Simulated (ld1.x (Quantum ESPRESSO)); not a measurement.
# Ni: generating and testing a TM potential

Task: generate the file, and judge it by its errors in other configurations, its logarithmic derivatives, its ghosts and its cutoff.

Method: ld1.x (Quantum ESPRESSO) 7.5, PBEsol, scalar-relativistic.

### Step 1. The atom and the settings

Typed settings, in words:

* element: nickel (Ni, Z = 28)
* type: norm-conserving Troullier–Martins (Kleinman–Bylander form)
* frozen core: [Ne]
* valence charge: 18
* reference configuration: 3s2 3p6 3d8 4s2 4p0
* partial waves: 3s (bound): rc 1.30 bohr; 3p (bound): rc 1.10 bohr; 3d (bound): rc 1.30 bohr
* occupied shells without a wave: 4s
* local potential: all-electron potential smoothed inside 1.15 bohr (lloc = -2)
* core correction: a·sin(br)/r model core, default radius (core density twice the valence density)

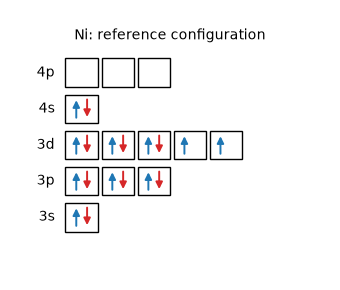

The outer shells as boxes. The arrows follow Hund's rule for the drawing; the calculation itself is spin-unpolarised.

The nodes and maxima of the atom's own shells, from an earlier all-electron run, set the scale for the radii.

All-electron outer shells of the reference configuration (PBEsol, scalar-relativistic, ld1.x):

```json
{"shell": "2s", "level (eV)": "-980.86", "outermost node (bohr)": "0.07", "outermost maximum (bohr)": "0.21"}
{"shell": "2p", "level (eV)": "-844.17", "outermost node (bohr)": "–", "outermost maximum (bohr)": "0.16"}
{"shell": "3s", "level (eV)": "-110.78", "outermost node (bohr)": "0.30", "outermost maximum (bohr)": "0.64"}
{"shell": "3p", "level (eV)": "-71.25", "outermost node (bohr)": "0.27", "outermost maximum (bohr)": "0.65"}
{"shell": "3d", "level (eV)": "-8.90", "outermost node (bohr)": "–", "outermost maximum (bohr)": "0.63"}
{"shell": "4s", "level (eV)": "-5.66", "outermost node (bohr)": "0.92", "outermost maximum (bohr)": "2.24"}
{"shell": "4p", "level (eV)": "-1.19", "outermost node (bohr)": "1.00", "outermost maximum (bohr)": "3.14"}
```

### Step 2. Generation

Ni.in reads:

```
 &input
   title='Ni', zed=28., rel=1, dft='PBESOL', iswitch=3,
   config='[Ar] 3d8 4s2 4p0',
   nld=3, rlderiv=1.40, eminld=-10.0, emaxld=5.0, deld=0.04
 /
 &inputp
   pseudotype=2, tm=.true., lloc=-2, rcloc=1.15,
   nlcc=.true.,
   file_pseudopw='Ni.UPF', file_wfcaegen='ae.wfc', file_wfcncgen='nc.wfc', file_beta='beta', file_chi='chi'
 /
3
3S  1  0   2.00   0.00  1.30  1.30  0.0
3P  2  1   6.00   0.00  1.10  1.10  0.0
3D  3  2   8.00   0.00  1.30  1.30  0.0
 &test
   configts(1)='3s2 3p6 3d8 4s2 4p0'
 /
```

Run with:

```bash
ld1.x < Ni.in > Ni.out
```

Output in Ni.out (without the banner and most projector matrices):

```text
     Program LD1 v.7.5
     --------------------------- All-electron run ----------------------------

     Ni
     scalar relativistic calculation

     atomic number is 28.00
     dft =PBESOL   lsd =0 sic =0 latt =0  beta=0.20 tr2=1.0E-14
     Exchange-correlation= PBESOL
                           (   1   4  10   8   0   0   0)
     mesh =1195 r(mesh) =  98.77016 a.u. xmin = -7.00 dx = 0.01250
     1 Ry =  13.60569312 eV, c = 137.03599908

     n l     nl                  e(Ry)          e(Ha)          e(eV)
     1 0     1S 1( 2.00)      -603.0081      -301.5041     -8204.3437
     2 0     2S 1( 2.00)       -72.0919       -36.0459      -980.8602
     2 1     2P 1( 6.00)       -62.0452       -31.0226      -844.1684
     3 0     3S 1( 2.00)        -8.1420        -4.0710      -110.7772
     3 1     3P 1( 6.00)        -5.2371        -2.6186       -71.2545
     3 2     3D 1( 8.00)        -0.6542        -0.3271        -8.9004
     4 0     4S 1( 2.00)        -0.4162        -0.2081        -5.6621
     4 1     4P 1( 0.00)        -0.0876        -0.0438        -1.1922

     final scf error:  5.1E-15 reached in  39 iterations

     Etot =   -3038.473244 Ry,   -1519.236622 Ha,  -41340.534517 eV

     Ekin =    3080.334450 Ry,    1540.167225 Ha,   41910.085242 eV
     Encl =   -7295.645835 Ry,   -3647.822917 Ha,  -99262.318363 eV
     Eh   =    1300.641018 Ry,     650.320509 Ha,   17696.122551 eV
     Exc  =    -123.802877 Ry,     -61.901438 Ha,   -1684.423945 eV

     normalization and overlap integrals

     s(1S/1S) =  1.000000  <r> =   0.0541  <r2> =    0.0039  r(max) =   0.0353
     s(2S/2S) =  1.000000  <r> =   0.2451  <r2> =    0.0709  r(max) =   0.2055
     s(2P/2P) =  1.000000  <r> =   0.2154  <r2> =    0.0570  r(max) =   0.1641
     s(3S/3S) =  1.000000  <r> =   0.7406  <r2> =    0.6339  r(max) =   0.6410
     s(3P/3P) =  1.000000  <r> =   0.7790  <r2> =    0.7171  r(max) =   0.6491
     s(3D/3D) =  1.000000  <r> =   1.0113  <r2> =    1.3894  r(max) =   0.6252
     s(4S/4S) =  1.000000  <r> =   2.7945  <r2> =    9.1358  r(max) =   2.2374
     s(4P/4P) =  1.000000  <r> =   4.3319  <r2> =   22.9842  r(max) =   3.1355

     ------------------------ End of All-electron run ------------------------

     --------------------- Generating NC pseudopotential ---------------------

      Generating local potential from pseudized AE potential:
      Matching radius rcloc =   1.1500
      Enforcing V''(0)=0 (lloc=-2)

      Local pseudo, rcloc= 1.153 Estimated cut-off energy=    23.87 Ry

      Computing core charge for nlcc:

       r > 0.35 : true rho core
       r < 0.35 : rho core = a sin(br)/r    a=  64.63  b=   7.53

      Integrated core pseudo-charge :   6.08

      Wfc   3S  rcut= 1.307  Using Troullier-Martins method

      Wfc   3P  rcut= 1.097  Using Troullier-Martins method

      Wfc   3D  rcut= 1.307  Using Troullier-Martins method

     ------------------- End of pseudopotential generation -------------------

     [... the all-electron block is printed once more ...]


     Computing logarithmic derivative in   1.40013
     Computing logarithmic derivative in   1.40013
     Computing the partial wave expansion
     R is outside the sphere for l=    0 j= 0.00
     R is outside the sphere for l=    1 j= 0.00
     R is outside the sphere for l=    2 j= 0.00

     ---------------------- Testing the pseudopotential ----------------------

     Ni
     scalar relativistic calculation

     atomic number is 28.00   valence charge is 18.00
     dft =PBESOL   lsd =0 sic =0 latt =0  beta=0.20 tr2=1.0E-14
     mesh =1195 r(mesh) =  98.77016 xmin = -7.00 dx = 0.01250

     n l     nl             e AE (Ry)        e PS (Ry)    De AE-PS (Ry)
     1 0     3S   1( 2.00)       -8.14198       -8.14197       -0.00001
     2 1     3P   1( 6.00)       -5.23711       -5.23714        0.00003
     3 2     3D   1( 8.00)       -0.65417       -0.65418        0.00001
     2 0     4S   1( 2.00)       -0.41616       -0.45988        0.04372  !
     3 1     4P   1( 0.00)       -0.08762       -0.08587       -0.00176

     eps = 3.0E-15  iter = 14

     Etot =   -3038.473244 Ry,   -1519.236622 Ha,  -41340.534517 eV
     Etotps =  -355.851389 Ry,    -177.925695 Ha,   -4841.604800 eV

     Ekin =     180.327302 Ry,      90.163651 Ha,    2453.477929 eV
     Encl =    -682.636159 Ry,    -341.318080 Ha,   -9287.738096 eV
     Ehrt =     294.506863 Ry,     147.253432 Ha,    4006.970003 eV
     Ecxc =     -52.591368 Ry,     -26.295684 Ha,    -715.542012 eV
     (Ecc =     -16.641587 Ry,      -8.320793 Ha,    -226.420324 eV)
     Epseu=     -95.458027 Ry,     -47.729014 Ha,   -1298.772623 eV

     ---------------------- End of pseudopotential test ----------------------
```

Wall time 1.7 s (1 thread of Neoverse-V1, shared host). (Generation and the later configuration tests together.)

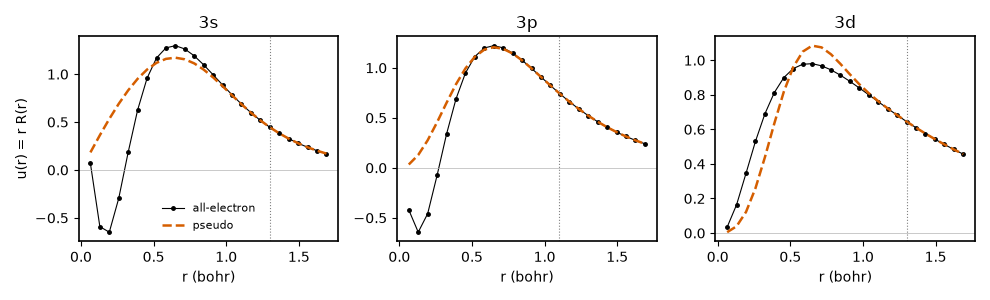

All-electron and pseudo partial waves (3s, 3p, 3d), with the matching radii dotted. The curves join 26 sampled radii, too few to resolve the innermost nodes.

### Step 3. Transferability test

Ni.test.in reads:

```
 &input
   title='Ni', zed=28., rel=1, dft='PBESOL', iswitch=2,
   config='[Ar] 3d8 4s2 4p0'
 /
 &test
   file_pseudo='Ni.UPF', nconf=8,
   configts(1)='3s2 3p6 3d8 4s2 4p0',
   configts(2)='3s2 3p6 3d8 4s1 4p0',
   configts(3)='3s2 3p6 3d8 4s0 4p0',
   configts(4)='3s2 3p6 3d7 4s0 4p0',
   configts(5)='3s2 3p6 3d9 4s1 4p0',
   configts(6)='3s2 3p5 3d8 4s2 4p0',
   configts(7)='3s2 3p6 3d8 4s0 4p1',
   configts(8)='3s1 3p6 3d8 4s2 4p0'
 /
```

Run with:

```bash
ld1.x < Ni.test.in > Ni.test.out
```

Ni.test.out, the pseudopotential blocks, each with the warnings that came before it:

```text
     ---------------------- Testing the pseudopotential ----------------------

     Ni
     scalar relativistic calculation

     atomic number is 28.00   valence charge is 18.00
     dft =PBESOL   lsd =0 sic =0 latt =0  beta=0.20 tr2=1.0E-14
     mesh =1195 r(mesh) =  98.77016 xmin = -7.00 dx = 0.01250

     n l     nl             e AE (Ry)        e PS (Ry)    De AE-PS (Ry)
     1 0     3S   1( 2.00)       -8.14198       -8.14197       -0.00001
     2 1     3P   1( 6.00)       -5.23711       -5.23714        0.00003
     3 2     3D   1( 8.00)       -0.65417       -0.65418        0.00001
     2 0     4S   1( 2.00)       -0.41616       -0.45988        0.04372  !
     3 1     4P   1( 0.00)       -0.08762       -0.08587       -0.00176

     eps = 2.3E-15  iter = 14

     Etot =   -3038.473244 Ry,   -1519.236622 Ha,  -41340.534517 eV
     Etotps =  -355.851389 Ry,    -177.925695 Ha,   -4841.604796 eV

     Ekin =     180.327302 Ry,      90.163651 Ha,    2453.477933 eV
     Encl =    -682.636159 Ry,    -341.318080 Ha,   -9287.738096 eV
     Ehrt =     294.506863 Ry,     147.253432 Ha,    4006.970002 eV
     Ecxc =     -52.591368 Ry,     -26.295684 Ha,    -715.542012 eV
     (Ecc =     -16.641587 Ry,      -8.320793 Ha,    -226.420324 eV)
     Epseu=     -95.458027 Ry,     -47.729014 Ha,   -1298.772623 eV

     ---------------------- End of pseudopotential test ----------------------

     ---------------------- Testing the pseudopotential ----------------------

     Ni
     [...]
     n l     nl             e AE (Ry)        e PS (Ry)    De AE-PS (Ry)
     1 0     3S   1( 2.00)       -8.81180       -8.85961        0.04780  !
     2 1     3P   1( 6.00)       -5.90798       -5.95390        0.04592  !
     3 2     3D   1( 8.00)       -1.31961       -1.36398        0.04436  !
     2 0     4S   1( 1.00)       -0.96845       -1.06758        0.09914  !
     3 1     4P   1( 0.00)       -0.55314       -0.59097        0.03783  !

     eps = 2.0E-16  iter = 12

     Etot =   -3037.787020 Ry,   -1518.893510 Ha,  -41331.197968 eV
     Etotps =  -355.094958 Ry,    -177.547479 Ha,   -4831.313029 eV
     dEtot_ae =       0.686224 Ry
     dEtot_ps =       0.756431 Ry,   Delta E=      -0.070207 Ry

     [...]
     ---------------------- End of pseudopotential test ----------------------

     ---------------------- Testing the pseudopotential ----------------------

     Ni
     [...]
     n l     nl             e AE (Ry)        e PS (Ry)    De AE-PS (Ry)
     1 0     3S   1( 2.00)       -9.58546       -9.68870        0.10324  !
     2 1     3P   1( 6.00)       -6.68239       -6.78042        0.09803  !
     3 2     3D   1( 8.00)       -2.08291       -2.17795        0.09504  !
     2 0     4S   1( 0.00)       -1.57641       -1.74813        0.17172  !
     3 1     4P   1( 0.00)       -1.08772       -1.18690        0.09917  !

     eps = 7.8E-15  iter =  9

     Etot =   -3036.518386 Ry,   -1518.259193 Ha,  -41313.937317 eV
     Etotps =  -353.692071 Ry,    -176.846035 Ha,   -4812.225776 eV
     dEtot_ae =       1.954858 Ry
     dEtot_ps =       2.159318 Ry,   Delta E=      -0.204460 Ry

     [...]
     ---------------------- End of pseudopotential test ----------------------

     Warning: n=3, l=2 expected 0 nodes, found 1
     ---------------------- Testing the pseudopotential ----------------------

     Ni
     [...]
     n l     nl             e AE (Ry)        e PS (Ry)    De AE-PS (Ry)
     1 0     3S   1( 2.00)      -11.04312      -11.16421        0.12109  !
     2 1     3P   1( 6.00)       -8.12347       -8.23622        0.11275  !
     3 2     3D   1( 7.00)       -3.45662       -3.56083        0.10422  !
     2 0     4S   1( 0.00)       -2.43992       -2.66697        0.22706  !
     3 1     4P   1( 0.00)       -1.84973       -1.96843        0.11870  !

     eps = 9.7E-15  iter = 12

     Etot =   -3033.766837 Ry,   -1516.883419 Ha,  -41276.500594 eV
     Etotps =  -350.839932 Ry,    -175.419966 Ha,   -4773.420453 eV
     dEtot_ae =       4.706407 Ry
     dEtot_ps =       5.011457 Ry,   Delta E=      -0.305050 Ry

     [...]
     ---------------------- End of pseudopotential test ----------------------

     ---------------------- Testing the pseudopotential ----------------------

     Ni
     [...]
     n l     nl             e AE (Ry)        e PS (Ry)    De AE-PS (Ry)
     1 0     3S   1( 2.00)       -7.77052       -7.79624        0.02572  !
     2 1     3P   1( 6.00)       -4.87533       -4.89906        0.02373  !
     3 2     3D   1( 9.00)       -0.34286       -0.36644        0.02357  !
     2 0     4S   1( 1.00)       -0.33024       -0.38171        0.05146  !
     3 1     4P   1( 0.00)       -0.05116       -0.05943        0.00826  !

     eps = 9.3E-15  iter = 12

     Etot =   -3038.591457 Ry,   -1519.295729 Ha,  -41342.142892 eV
     Etotps =  -355.934861 Ry,    -177.967430 Ha,   -4842.740490 eV
     dEtot_ae =      -0.118213 Ry
     dEtot_ps =      -0.083472 Ry,   Delta E=      -0.034741 Ry

     [...]
     ---------------------- End of pseudopotential test ----------------------

     ---------------------- Testing the pseudopotential ----------------------

     Ni
     [...]
     n l     nl             e AE (Ry)        e PS (Ry)    De AE-PS (Ry)
     1 0     3S   1( 2.00)       -9.40225       -9.42263        0.02038  !
     2 1     3P   1( 5.00)       -6.48317       -6.49367        0.01049  !
     3 2     3D   1( 8.00)       -1.82450       -1.83262        0.00811  !
     2 0     4S   1( 2.00)       -1.11166       -1.19978        0.08812  !
     3 1     4P   1( 0.00)       -0.64662       -0.65791        0.01129  !

     eps = 1.7E-15  iter = 16

     Etot =   -3032.637809 Ry,   -1516.318905 Ha,  -41261.139389 eV
     Etotps =  -350.007973 Ry,    -175.003986 Ha,   -4762.101069 eV
     dEtot_ae =       5.835434 Ry
     dEtot_ps =       5.843416 Ry,   Delta E=      -0.007982 Ry

     [...]
     ---------------------- End of pseudopotential test ----------------------

     ---------------------- Testing the pseudopotential ----------------------

     Ni
     [...]
     n l     nl             e AE (Ry)        e PS (Ry)    De AE-PS (Ry)
     1 0     3S   1( 2.00)       -8.93360       -9.01062        0.07703  !
     2 1     3P   1( 6.00)       -6.02985       -6.10226        0.07241  !
     3 2     3D   1( 8.00)       -1.43640       -1.50458        0.06818  !
     2 0     4S   1( 0.00)       -1.04082       -1.15341        0.11259  !
     3 1     4P   1( 1.00)       -0.61650       -0.65493        0.03842  !

     eps = 3.1E-15  iter = 14

     Etot =   -3037.367138 Ry,   -1518.683569 Ha,  -41325.485179 eV
     Etotps =  -354.607344 Ry,    -177.303672 Ha,   -4824.678698 eV
     dEtot_ae =       1.106106 Ry
     dEtot_ps =       1.244045 Ry,   Delta E=      -0.137939 Ry

     [...]
     ---------------------- End of pseudopotential test ----------------------

     Warning: n=1, l=0 expected 0 nodes, found 1
     ---------------------- Testing the pseudopotential ----------------------

     Ni
     [...]
     n l     nl             e AE (Ry)        e PS (Ry)    De AE-PS (Ry)
     1 0     3S   1( 1.00)       -9.41915       -9.46553        0.04638  !
     2 1     3P   1( 6.00)       -6.49896       -6.52107        0.02211  !
     3 2     3D   1( 8.00)       -1.83955       -1.84887        0.00932  !
     2 0     4S   1( 2.00)       -1.11168       -1.20266        0.09098  !
     3 1     4P   1( 0.00)       -0.64636       -0.65726        0.01089  !

     eps = 6.9E-15  iter = 16

     Etot =   -3029.718043 Ry,   -1514.859021 Ha,  -41221.413939 eV
     Etotps =  -347.071333 Ry,    -173.535667 Ha,   -4722.146050 eV
     dEtot_ae =       8.755201 Ry
     dEtot_ps =       8.780056 Ry,   Delta E=      -0.024855 Ry

     [...]
     ---------------------- End of pseudopotential test ----------------------
```

Energies count from the reference configuration 3s2 3p6 3d8 4s2 4p0; the error is all-electron less pseudo. A star marks tests that logged a warning.

| valence configuration | charge | ΔE all-electron (eV) | error AE − PS (meV) |
| --- | --- | --- | --- |
| 3s2 3p6 3d8 4s1 4p0 | +1 | 9.337 | -955 |
| 3s2 3p6 3d8 4s0 4p0 | +2 | 26.597 | -2782 |
| 3s2 3p6 3d7 4s0 4p0 * | +3 | 64.034 | -4150 |
| 3s2 3p6 3d9 4s1 4p0 | 0 | -1.608 | -473 |
| 3s2 3p5 3d8 4s2 4p0 | +1 | 79.395 | -109 |
| 3s2 3p6 3d8 4s0 4p1 | +1 | 15.049 | -1877 |
| 3s1 3p6 3d8 4s2 4p0 * | +1 | 119.121 | -338 |

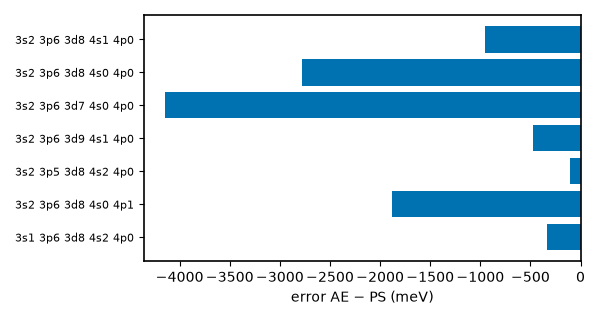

Error of the potential in each test configuration.

### Step 4. Scattering by logarithmic derivatives

Taken from the files of the generation run. The phase is arctan(r·u′/u) with u = r·R, unwrapped, with energies in Ry. A pole is an energy at which the radial function vanishes at the test radius. The pseudo phase is shifted by a multiple of π to meet the all-electron one at the reference energy. Levels narrower than the energy grid can be missing from the poles. The last column is the largest difference on the grid between −1 and +1 Ry.

```tsv
channel	radius (bohr)	reference (Ry)	poles AE	poles PS	window around the reference with phases within 0.05 rad (Ry)	largest difference near zero (rad)
s	1.40	-8.14	-7.46	-7.47	below -0.8	0.145
p	1.40	-5.24	-4.33	-4.33	below 3.6	0.009
d	1.40	-0.65	0.73	0.77	below 4.3	0.007
```

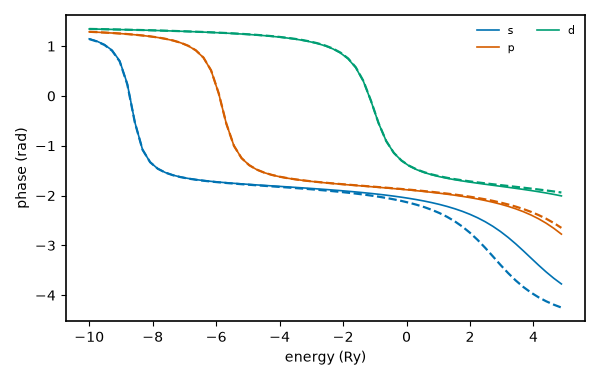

All-electron (solid) and pseudo (dashed) phases against energy.

### Step 5. Cutoff and ghost test in a Bessel basis

A separate test, outside the generator: the pseudo-atom's Hamiltonian at the reference potential is diagonalised in spherical Bessel functions j_l(qr) that vanish at 20 bohr, with q² up to the cutoff.

All-electron valence levels (Ry): 3s -8.1420, 4s -0.4162, 3p -5.2371, 4p -0.0876, 3d -0.6542. The lowest levels of each channel (Ry) by cutoff; the last column sums, over occupied levels, occupation times the distance from the level at 400 Ry. A positive value at high cutoff is not a bound level.

| cutoff (Ry) | s #1 | s #2 | p #1 | p #2 | d #1 | f #1 | Σ f·Δε (mRy) |
| --- | --- | --- | --- | --- | --- | --- | --- |
| 8 | -6.9173 | -0.2975 | -1.3962 | 0.0005 | 0.0637 | 0.1135 | 31562.7 |
| 15 | -7.9193 | -0.4026 | -2.8203 | -0.0286 | 0.0634 | 0.1135 | 20801.8 |
| 25 | -8.1214 | -0.4524 | -4.0964 | -0.0569 | 0.0631 | 0.1135 | 12638.8 |
| 40 | -8.1291 | -0.4597 | -4.9306 | -0.0779 | 0.0621 | 0.1135 | 7595.3 |
| 55 | -8.1393 | -0.4597 | -5.1791 | -0.0844 | 0.0394 | 0.1135 | 5902.2 |
| 80 | -8.1415 | -0.4599 | -5.2354 | -0.0858 | -0.3978 | 0.1135 | 2062.8 |
| 110 | -8.1418 | -0.4599 | -5.2365 | -0.0858 | -0.6290 | 0.1135 | 205.2 |
| 140 | -8.1420 | -0.4599 | -5.2369 | -0.0858 | -0.6531 | 0.1135 | 10.0 |
| 160 | -8.1420 | -0.4599 | -5.2371 | -0.0858 | -0.6538 | 0.1135 | 3.2 |
| 230 | -8.1420 | -0.4599 | -5.2371 | -0.0859 | -0.6540 | 0.1135 | 1.4 |
| 260 | -8.1420 | -0.4599 | -5.2371 | -0.0859 | -0.6541 | 0.1135 | 0.6 |
| 350 | -8.1420 | -0.4599 | -5.2371 | -0.0859 | -0.6542 | 0.1135 | 0.0 |
| 400 | -8.1420 | -0.4599 | -5.2371 | -0.0859 | -0.6542 | 0.1135 | 0.0 |

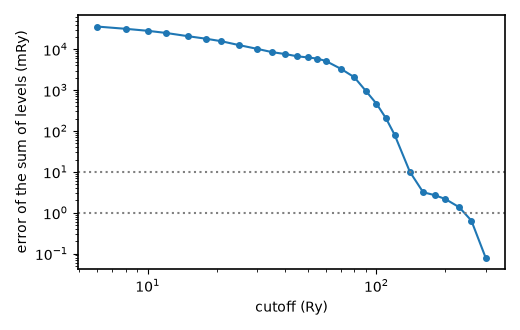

Occupation-weighted error of the valence levels against the cutoff; the dotted lines mark 10 and 1 mRy.

The sum stays within 10 mRy from 140 Ry and within 1 mRy from 260 Ry. The sum leaves out empty levels, which can need more. Ghost test: no level below the all-electron spectrum of its channel (s, p, d, f tested).

### Step 6. Outcome

```
                                                quantity                                                               value
               cutoffs for 10 and 1 mRy, occupied levels                                                   140 Ry and 260 Ry
                                            bound ghosts                                                          none found
                       largest miss of a reference level                                                        595 meV (4s)
                            largest test error (AE − PS)  -4150 meV, for 3s2 3p6 3d7 4s0 4p0 (one of 2 tests with a warning)
largest phase difference near zero energy, channels read                                                           0.145 rad
```

What this shows: Already in the reference configuration the 4s level is off by 595 meV; it has no partial wave or projector of its own. The worst unpolarised test, 3s2 3p6 3d7 4s0 4p0, is off by 4150 meV on 64.0 eV; by total energies transferability rates as poor. That test lies far up in energy; among those under 40 eV, nearer to bonding, the largest error is 2782 meV. By its cutoff, 140 Ry for the looser tolerance, it is very hard. The slowest occupied level is 3d: taken alone it needs 160 Ry to come within 1 mRy, against 90 Ry for 3p. No bound ghost shows below the valence levels. Near zero energy the largest phase difference among the channels read is 0.15 rad, in the s channel. All of this concerns the isolated atom, not yet a solid.
